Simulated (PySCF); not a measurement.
Geometry relaxation, with input and output: C2H5AlO2

- system: C2H5AlO2, SMILES C=[CH][Al]([OH])[OH]
- method: PBE0-D3(BJ)/def2-SVP geometry optimisation, gas phase (PySCF 2.14.0)

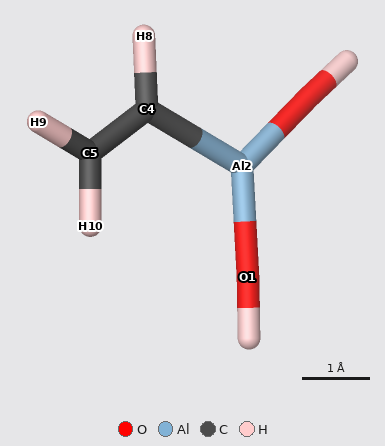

Figure 1. The input geometry (stick view, seen at an oblique angle; atoms are numbered from 1 in the order of the input). Sticks mark near contacts. Bond lengths as drawn: Al–C 2.00 Å, Al–O 1.66 to 1.67 Å, C–C 1.29 Å, C–H 1.07 to 1.10 Å and H–O 0.91 to 0.92 Å.

### The input
```
{"job": {"xc": "PBE0", "basis": "def2-SVP", "d3": "d3bj", "grid": 2, "kind": "geom", "shake": 0.01}, "charge": 0, "multiplicity": 1}
O      0.394665    -1.280134     1.583892
Al    -0.645303    -0.599492     0.462491
O     -2.260244    -0.943408     0.297198
C      0.123483     0.735096    -0.814762
C      1.356271     1.108224    -0.824745
H      0.969947    -1.618673     2.207300
H     -3.146853    -1.160295     0.231512
H     -0.568678     1.173661    -1.548083
H      1.749822     1.847966    -1.494340
H      2.068443     0.711472    -0.098989
```

The first line tells a small driver script what to run in PySCF; the rest is the geometry in Å.

Run on 1 CPU thread, shared host.

Run as:
```bash
OMP_NUM_THREADS=1 python <driver script> task.json out
```

### Log
```
step   0  E = -471.55043928  max force = 0.075344
step   1  E = -471.55636943  max force = 0.012303
step   2  E = -471.55832613  max force = 0.003923
step   3  E = -471.55884984  max force = 0.002461
step   4  E = -471.55908660  max force = 0.002823
step   5  E = -471.55935315  max force = 0.003129
step   6  E = -471.56043894  max force = 0.005748
step   7  E = -471.54411715  max force = 0.025642
step   8  E = -471.56006845  max force = 0.014466
step   9  E = -471.56241518  max force = 0.006675
step  10  E = -471.56355164  max force = 0.003187
step  11  E = -471.56447857  max force = 0.003702
step  12  E = -471.56467896  max force = 0.003770
step  13  E = -471.54097318  max force = 0.036932
step  14  E = -471.56529832  max force = 0.005464
step  15  E = -471.56565027  max force = 0.002552
step  16  E = -471.56590679  max force = 0.001478
step  17  E = -471.56595753  max force = 0.000617
step  18  E = -471.56598071  max force = 0.000446
step  19  E = -471.56598836  max force = 0.000336
optimisation converged
```

### Trajectory as extended XYZ (Å, eV, eV/Å), 11 of the 20 frames kept, from step=0 to step=19
```
10
Properties=species:S:1:pos:R:3:forces:R:3 step=0 energy=-12831.54103
O     0.3947   -1.2801    1.5839   -1.6808   0.9462  -1.7279
Al   -0.6453   -0.5995    0.4625    0.7610   0.5809  -0.4837
O    -2.2602   -0.9434    0.2972    1.9301   0.4342   0.2048
C     0.1235    0.7351   -0.8148   -3.8744  -1.6306   0.5120
C     1.3563    1.1082   -0.8247    2.8731   0.4979   0.6642
H     0.9699   -1.6187    2.2073    1.3311  -0.8488   1.5221
H    -3.1469   -1.1603    0.2315   -1.9869  -0.5521  -0.0693
H    -0.5687    1.1737   -1.5481    0.0429   0.0518  -0.0520
H     1.7498    1.8480   -1.4943    0.3630   0.6089  -0.6605
H     2.0684    0.7115   -0.0990    0.2409  -0.0884   0.0903
10
Properties=species:S:1:pos:R:3:forces:R:3 step=2 energy=-12831.75564
O     0.5506   -1.6011    1.1066   -0.0040   0.0720   0.0425
Al   -0.5831   -0.7106    0.2721    0.0860  -0.0918  -0.1850
O    -2.1085   -1.2932   -0.0576   -0.0079   0.1460   0.0076
C    -0.0392    0.9781   -0.5045    0.0734   0.0495  -0.2017
C     1.2105    1.4600   -0.4143   -0.0130  -0.0676   0.1999
H     1.1846   -2.0696    1.6285   -0.0316  -0.0282   0.0241
H    -2.9507   -1.7079   -0.1710    0.0175  -0.0837   0.0670
H    -0.7300    1.5505   -1.1397   -0.0851   0.0387   0.0971
H     1.5333    2.3965   -0.8887   -0.0409  -0.0378  -0.0613
H     1.9814    0.9417    0.1697    0.0057   0.0029   0.0098
10
Properties=species:S:1:pos:R:3:forces:R:3 step=4 energy=-12831.77634
O     0.5553   -1.5701    1.0837    0.0861   0.0589  -0.0350
Al   -0.5608   -0.7232    0.1824   -0.0396  -0.0458   0.1219
O    -2.1047   -1.3015   -0.0503   -0.0732   0.1452  -0.1298
C    -0.0390    0.9793   -0.5736   -0.0060   0.0019  -0.0062
C     1.2047    1.4528   -0.4057    0.0570  -0.0523   0.0151
H     1.1598   -2.0274    1.6488   -0.0238  -0.0335   0.0046
H    -2.9338   -1.7562   -0.0751    0.0361  -0.0960   0.0584
H    -0.7408    1.5949   -1.1525    0.0117   0.0052  -0.0305
H     1.5563    2.4055   -0.8238   -0.0721   0.0238   0.0005
H     1.9518    0.8904    0.1673    0.0238  -0.0074   0.0009
10
Properties=species:S:1:pos:R:3:forces:R:3 step=6 energy=-12831.81314
O     0.5856   -1.4862    1.0406    0.0993   0.0317  -0.0284
Al   -0.5762   -0.7100    0.1286    0.2464  -0.0908   0.0732
O    -2.1399   -1.2651   -0.0559   -0.2838   0.1581  -0.2164
C    -0.0305    0.9546   -0.6759   -0.1861  -0.0117   0.2956
C     1.1899    1.4347   -0.3982   -0.0129   0.1806  -0.2182
H     1.1303   -1.9859    1.6305   -0.0603  -0.0721   0.0216
H    -2.8119   -1.9123    0.1140    0.0377  -0.1588   0.1163
H    -0.7239    1.6224   -1.2037    0.0313  -0.0404  -0.0995
H     1.4832    2.4410   -0.7254    0.1768  -0.0260   0.0266
H     1.9422    0.8510    0.1464   -0.0484   0.0295   0.0291
10
Properties=species:S:1:pos:R:3:forces:R:3 step=8 energy=-12831.80305
O     0.6055   -1.4126    0.9841    0.0542  -0.0743   0.0290
Al   -0.6109   -0.6971    0.0858    0.7439   0.3297  -0.2373
O    -2.2015   -1.2261   -0.0622   -0.3681  -0.1513  -0.0282
C    -0.0388    0.9296   -0.7628   -0.2814   0.0391   0.4617
C     1.1501    1.4311   -0.3981   -0.0749   0.3429  -0.3639
H     1.0379   -1.9997    1.5881   -0.0736  -0.1313   0.0675
H    -2.4651   -2.0374    0.3641   -0.2884  -0.2635   0.1063
H    -0.7161    1.6293   -1.2692   -0.0129  -0.1052  -0.1470
H     1.3750    2.4705   -0.6717    0.4067  -0.0442   0.0681
H     1.9125    0.8568    0.1431   -0.1054   0.0582   0.0438
10
Properties=species:S:1:pos:R:3:forces:R:3 step=10 energy=-12831.89784
O     0.5977   -1.4850    1.0151    0.1356   0.0920  -0.0008
Al   -0.5844   -0.6830    0.1418    0.1117  -0.1639  -0.0275
O    -2.1659   -1.2614   -0.0579   -0.1095   0.0487  -0.0439
C    -0.0464    0.9811   -0.6685   -0.0876   0.1627   0.1379
C     1.1682    1.4983   -0.4235   -0.0533  -0.0115  -0.0879
H     1.0105   -2.1075    1.5987   -0.1047  -0.0682   0.0090
H    -2.5782   -2.0532    0.2854    0.0600   0.0035   0.0207
H    -0.7378    1.6105   -1.2463   -0.0060  -0.0629  -0.0218
H     1.4565    2.4908   -0.7938    0.0908  -0.0258  -0.0130
H     1.9285    0.9537    0.1500   -0.0370   0.0255   0.0274
10
Properties=species:S:1:pos:R:3:forces:R:3 step=11 energy=-12831.92306
O     0.6273   -1.4902    1.0038    0.1825   0.1105   0.0162
Al   -0.5666   -0.6730    0.1548   -0.1904  -0.0135  -0.0611
O    -2.1528   -1.2731   -0.0604    0.1397  -0.0295   0.1014
C    -0.0819    1.0243   -0.6249    0.0469  -0.0130  -0.0417
C     1.1457    1.5336   -0.4372    0.0050  -0.0181   0.0306
H     0.9304   -2.1853    1.5748   -0.0967  -0.0777   0.0067
H    -2.4444   -2.0936    0.3427   -0.0456   0.0323  -0.0600
H    -0.7744    1.6018   -1.2516   -0.0231   0.0045   0.0164
H     1.4716    2.4870   -0.8736   -0.0298   0.0085  -0.0041
H     1.8939    1.0129    0.1726    0.0115  -0.0040  -0.0046
10
Properties=species:S:1:pos:R:3:forces:R:3 step=13 energy=-12831.28344
O     0.9317   -1.5054    1.1425   -0.9045   0.1172  -0.4604
Al   -0.3433   -0.7489    0.2649    0.3075   1.8991  -0.7446
O    -1.8997   -1.3873    0.0690    0.1741  -0.1881   0.1206
C    -0.0485    0.9881   -0.5043   -0.2250   0.0226  -0.3167
C     1.1173    1.6509   -0.5137    0.0608  -0.0528   0.0956
H     0.2175   -2.1373    1.2804    0.7173  -1.8022   1.3171
H    -2.3019   -2.2085    0.3387   -0.1427  -0.1417   0.0115
H    -0.8990    1.4188   -1.0555    0.1347   0.1804  -0.0271
H     1.2749    2.6033   -1.0369   -0.1258   0.0221   0.0223
H     1.9995    1.2706    0.0161    0.0036  -0.0566  -0.0184
10
Properties=species:S:1:pos:R:3:forces:R:3 step=15 energy=-12831.95494
O     0.7040   -1.4807    1.0391    0.1312   0.0963   0.0042
Al   -0.5148   -0.6835    0.1766   -0.0114  -0.0811   0.0289
O    -2.0858   -1.2986   -0.0238   -0.0489   0.0179  -0.0172
C    -0.0722    1.0173   -0.6197   -0.0163  -0.0252   0.0226
C     1.1411    1.5688   -0.4657    0.0096   0.0054  -0.0004
H     0.8070   -2.2570    1.5839   -0.0918  -0.0047  -0.0432
H    -2.4609   -2.1118    0.3118    0.0123  -0.0137   0.0058
H    -0.8114    1.5781   -1.2084    0.0188   0.0046   0.0014
H     1.4096    2.5399   -0.9021   -0.0010  -0.0009  -0.0022
H     1.9321    1.0719    0.1093   -0.0026   0.0012   0.0002
10
Properties=species:S:1:pos:R:3:forces:R:3 step=17 energy=-12831.96330
O     0.7621   -1.4608    1.0463   -0.0184  -0.0031   0.0102
Al   -0.4870   -0.6865    0.1878   -0.0149   0.0286  -0.0182
O    -2.0504   -1.3268    0.0017   -0.0052  -0.0097   0.0042
C    -0.0791    1.0207   -0.6100   -0.0119  -0.0130   0.0028
C     1.1296    1.5878   -0.4761    0.0073   0.0023   0.0031
H     0.7067   -2.2747    1.5460    0.0317  -0.0130   0.0011
H    -2.4154   -2.1486    0.3273   -0.0001  -0.0062   0.0006
H    -0.8333    1.5694   -1.1907    0.0178   0.0138  -0.0041
H     1.3804    2.5597   -0.9213   -0.0059   0.0017   0.0019
H     1.9350    1.1042    0.0900   -0.0004  -0.0016  -0.0016
10
Properties=species:S:1:pos:R:3:forces:R:3 step=19 energy=-12831.96414
O     0.7542   -1.4534    1.0368    0.0054   0.0126   0.0093
Al   -0.4981   -0.6833    0.1819   -0.0173  -0.0059  -0.0069
O    -2.0605   -1.3284   -0.0019    0.0024  -0.0031   0.0045
C    -0.0838    1.0233   -0.6137    0.0012  -0.0038   0.0049
C     1.1282    1.5808   -0.4685    0.0036   0.0013   0.0001
H     0.7383   -2.2643    1.5432    0.0013  -0.0061  -0.0112
H    -2.4168   -2.1521    0.3291    0.0017  -0.0009  -0.0017
H    -0.8276    1.5809   -1.1989    0.0049   0.0046  -0.0006
H     1.3892    2.5524   -0.9083   -0.0026   0.0014   0.0012
H     1.9256    1.0886    0.1016   -0.0005  -0.0003   0.0004
```

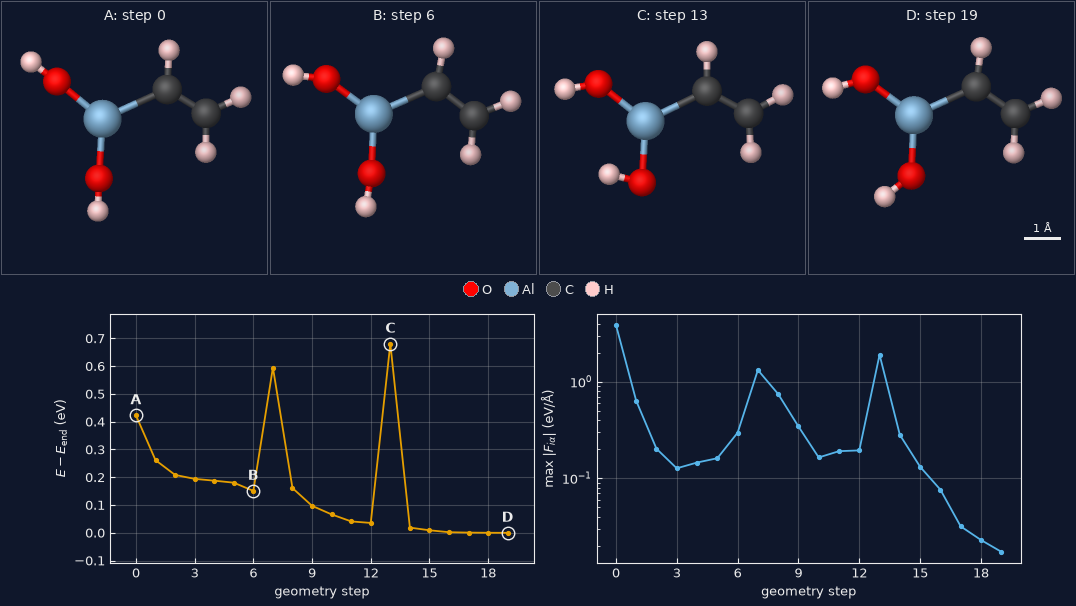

Figure 2. Frames of the relaxation (ball-and-stick view, seen at a tilt) above the curves, on which the letters mark them (steps are counted from 0).

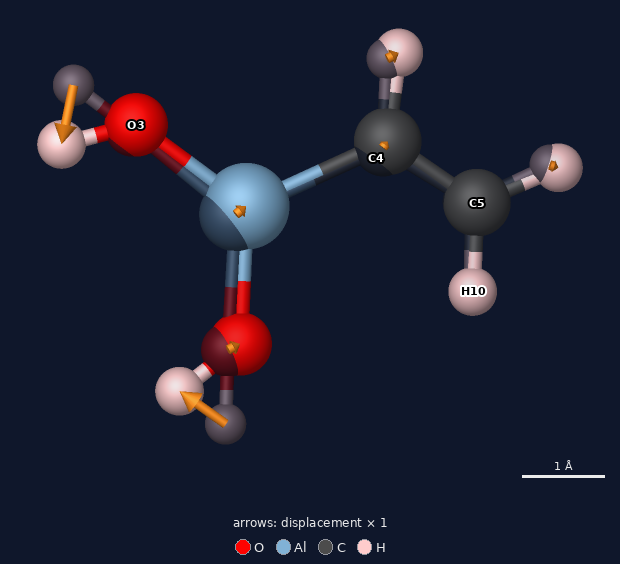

Figure 3. Start (faint) and end (solid) with the displacements as orange arrows, at true length (ball-and-stick view, seen at a tilt). The two geometries are laid on each other by the best rigid fit. The atom that moves furthest after the best rigid fit is H7 (0.74 Å). Largest moves by element: H 0.74 Å, O 0.17 Å, Al 0.16 Å, C 0.10 Å. Distances before and after: Al2–C4 2.001 → 1.928 Å, C4–C5 1.288 → 1.342 Å, O1–H6 0.913 → 0.956 Å, O3–H7 0.915 → 0.957 Å. Among the angles that change: Al2–O3–H7 177.7° → 129.2°, Al2–O1–H6 177.8° → 129.6°, Al2–C4–H8 116.7° → 121.6°. After 19 geometry steps the energy has fallen by 0.423 eV. The largest force component goes from 3.9 to 0.017 eV/Å. (Atoms are counted from 1 in the order of the input.)

### Summary

```json
{"quantity": "outcome", "value": "converged"}
{"quantity": "total energy", "value": "−471.565988 hartree"}
{"quantity": "dipole moment", "value": "2.01 D"}
{"quantity": "point group", "value": "C1"}
{"quantity": "wall time", "value": "95 s"}
{"quantity": "peak memory", "value": "0.5 GiB"}
```

Hardware: one thread of Arm Neoverse V1. The machine was shared with other jobs.
